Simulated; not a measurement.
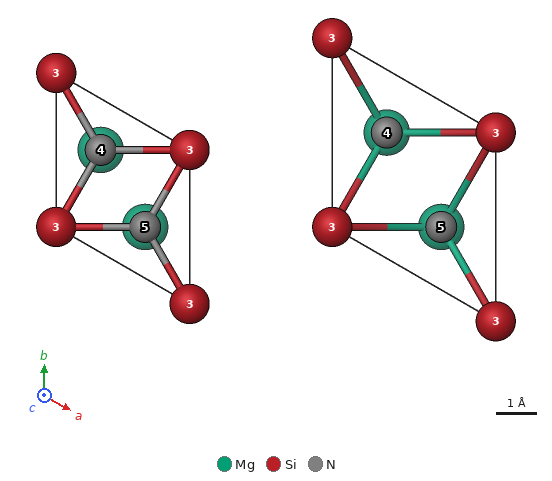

Two geometries of a crystal of Mg2SiN2 (a generated structure, set up in P6/mmm) (coarse preliminary run), drawn at one scale. One is the start of a relaxation, the other its converged end. A ball-and-stick model of the cell of the calculation, seen along the c axis.

All numbers below come from DFT PBE, scalar-relativistic, plane waves, PAW. Set-up: plane-wave cutoff 420 eV; k-point mesh 6 × 6 × 4; occupations gaussian; smearing width 0.1 eV; collinear spin; cell and atoms relaxed; force threshold 0.04 eV/Å; at most 70 steps.

Q: Which one is relaxed?

A: The right one is the relaxed one. After 10 accepted moves (12 points after the start) the energy has fallen by 792 meV per atom. All forces vanish by symmetry, so only the cell relaxes. The pressure goes from 4.12 to −0.06 GPa. At 2 points the geometry stayed and the basis and grid were re-selected for the new cell (energy shift of 36.9 meV per atom at most each time). No atom moves by more than 0.005 Å relative to the cell. Cell: a = b 3.890 → 4.769 Å (+22.6 %), c 5.413 → 3.856 Å (−28.8 %). Volume +7.1 %. Some distances before and after: Mg–N 2.707 → 1.928 Å, N–Si 2.246 → 2.753 Å, Mg–Mg 2.246 → 2.753 Å, Mg–Si 3.517 → 3.361 Å. The space group stays P6/mmm (No. 191). The program noted that the starting moments weren't kept. The run may lie on a higher electronic state than the lowest, so the end point isn't shown to be the ground-state structure. Cost: 73 s on 1 thread of Arm Neoverse V2, with other jobs on the host, peak memory 0.36 GiB.
